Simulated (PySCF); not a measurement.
# NMR shielding calculation of C3H6F2OS

System: C3H6F2OS.
Method: GIAO revPBE/pcSseg-1 NMR shielding, non-relativistic, gas phase (PySCF 2.14.0).

The geometry comes from this level: GFN2-xTB. Figures and captions count atoms from 1; the log counts them from 0 in places.

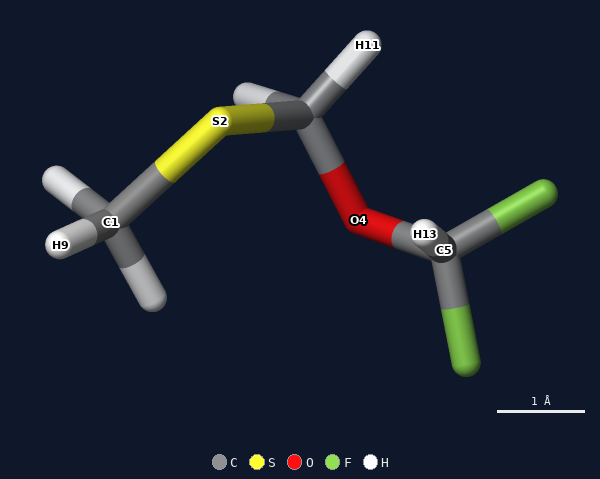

**Figure 1.** The input geometry (stick view, seen at a tilt; atoms are numbered from 1 in the order of the input).

### The input
```
{"job": {"kind": "nmr", "xc": "revPBE", "basis": "pcSseg-1", "pop": true}, "charge": 0, "multiplicity": 1}
C      1.966148     0.753879     0.122434
S      0.516875     0.466238     1.176789
C     -0.159753    -0.982614     0.307879
O     -0.613394    -0.665259    -0.987771
C     -1.717808     0.117390    -1.027736
F     -2.844000    -0.611272    -0.815069
F     -1.827704     0.632668    -2.256497
H      2.678570    -0.053897     0.263127
H      2.400308     1.697114     0.434951
H      1.642112     0.812103    -0.912206
H     -0.961763    -1.385107     0.932414
H      0.628819    -1.721900     0.170548
H     -1.712799     0.941143    -0.287840
```

The first line tells a small driver script what to run in PySCF; the rest is the geometry in Å.

Machine: 1 CPU thread, shared host.

Launch command:
```bash
OMP_NUM_THREADS=1 python <driver script> task.json out
```

### What the program printed
```
coarse grid: 11864 points
cycle   1  E = -790.5511089227  dE =  8.349e-01  |g| = 8.892e-01  |ddm| = 3.161e+00
cycle   2  E = -790.2498742261  dE =  3.012e-01  |g| = 1.618e+00  |ddm| = 1.398e+00
cycle   3  E = -790.6806480276  dE = -4.308e-01  |g| = 1.110e-01  |ddm| = 9.544e-01
cycle   4  E = -790.6827812483  dE = -2.133e-03  |g| = 6.663e-02  |ddm| = 1.707e-01
cycle   5  E = -790.6835267141  dE = -7.455e-04  |g| = 2.199e-02  |ddm| = 5.957e-02
cycle   6  E = -790.6836117637  dE = -8.505e-05  |g| = 4.545e-03  |ddm| = 1.927e-02
cycle   7  E = -790.6836159204  dE = -4.157e-06  |g| = 1.207e-03  |ddm| = 4.948e-03
final grid: 112024 points
cycle   8  E = -790.7765962932  dE = -3.321e-05  |g| = 2.007e-02  |ddm| = 3.296e-02
cycle   9  E = -790.7764152101  dE =  1.811e-04  |g| = 3.676e-02  |ddm| = 3.343e-02
cycle  10  E = -790.7766731156  dE = -2.579e-04  |g| = 2.411e-03  |ddm| = 2.230e-02
cycle  11  E = -790.7766742060  dE = -1.090e-06  |g| = 6.784e-04  |ddm| = 2.169e-03
cycle  12  E = -790.7766743012  dE = -9.517e-08  |g| = 1.683e-04  |ddm| = 7.997e-04
cycle  13  E = -790.7766743066  dE = -5.374e-09  |g| = 4.194e-05  |ddm| = 1.673e-04
cycle  14  E = -790.7766743069  dE = -3.495e-10  |g| = 1.643e-05  |ddm| = 4.951e-05
```

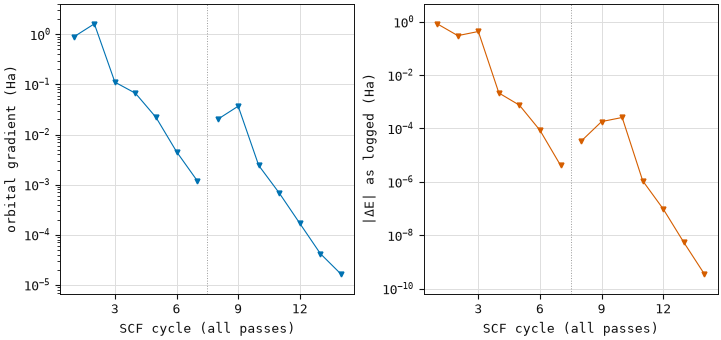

**Figure 2.** Convergence of the self-consistent field: orbital gradient and size of the energy change against the SCF cycle. The dotted line marks the change from a coarse to the final integration grid. The first 7 cycles use a coarse grid, the final grid takes over at cycle 8, and the field converges after 14 cycles in all.

```
converged SCF energy = -790.7766743069

GIAO shielding tensors (ppm)
atom      isotropic    diamagn.    paramagn.     s11        s22        s33       span
  0 C      163.994     250.425     -86.431    144.669    161.965    185.347     40.678
  1 S      509.806    1057.462    -547.657    346.118    466.529    716.770    370.652
  2 C      103.816     248.518    -144.702     59.990    110.603    140.855     80.865
  3 O      213.766     399.142    -185.376    156.956    221.769    262.573    105.617
  4 C       57.153     243.693    -186.540     34.350     67.283     69.825     35.474
  5 F      268.506     470.482    -201.975    193.556    254.464    357.500    163.944
  6 F      268.985     469.621    -200.636    174.552    301.675    330.727    156.174
  7 H       29.486      29.783      -0.298     24.441     27.156     36.860     12.420
  8 H       29.882      29.315       0.566     25.066     26.930     37.649     12.584
  9 H       29.039      31.185      -2.147     23.082     29.072     34.961     11.879
 10 H       26.680      30.280      -3.600     20.435     27.783     31.822     11.386
 11 H       26.673      30.530      -3.857     20.437     27.609     31.974     11.538
 12 H       24.642      29.267      -4.626     21.438     24.609     27.877      6.438
```

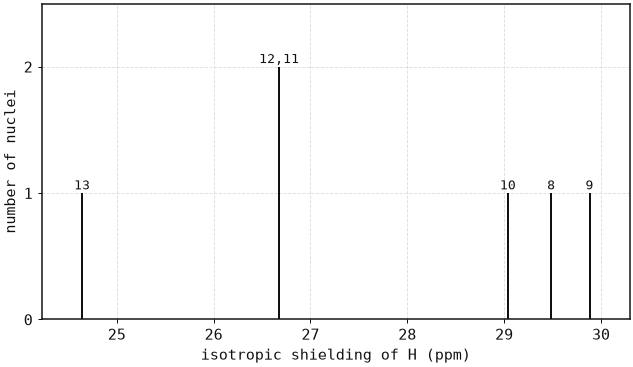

**Figure 3.** Isotropic shieldings of the hydrogen nuclei in this fixed geometry, labelled by atom number; shielding grows to the right, so chemical shift grows to the left. The least shielded is H13 (24.6 ppm), the most shielded H9 (29.9 ppm).

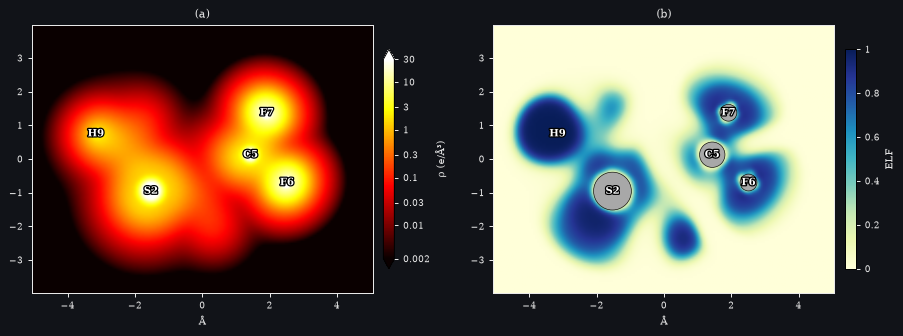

**Figure 4.** (a) total electron density; (b) ELF on the plane of atoms F6, C5 and F7. Grey discs, where drawn, cover atomic cores. The section cuts through S, C, F and H sites.

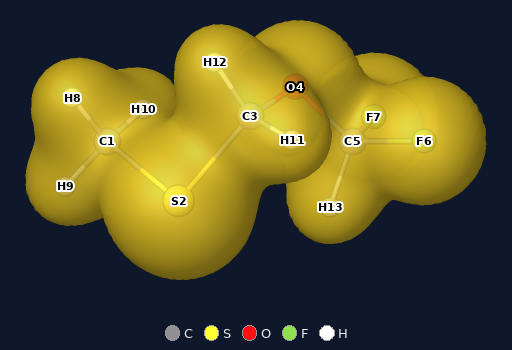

**Figure 5.** Isosurface of the electron density at 0.2 e/Å³ (yellow), seen from the side. At this value the surface is in one piece. On the grid the lowest density along these lines, outside the cores, is 1.9 e/Å³ (C–F, 1.34 Å), 2.1 e/Å³ (C–O, 1.35 Å), 1.2 e/Å³ (C–S, 1.82 Å) and 1.9 e/Å³ (C–H, 1.08 Å).

### Results in brief

| quantity | value |
| --- | --- |
| outcome | converged |
| total energy | −790.776674 hartree |
| HOMO | −5.79 eV |
| LUMO | −0.22 eV |
| dipole moment | 2.35 D |
| isotropic shielding, C | 57.2 to 164.0 ppm |
| isotropic shielding, S | 509.8 ppm |
| isotropic shielding, O | 213.8 ppm |
| isotropic shielding, F | 268.5 to 269.0 ppm |
| isotropic shielding, H | 24.6 to 29.9 ppm |
| wall time | 29 s |
| peak memory | 0.71 GiB |

### Notes

Settings chosen away from the usual ones: revPBE/pcSseg-1.

Hardware used: one thread of Arm Neoverse V1. The machine was shared with other jobs.
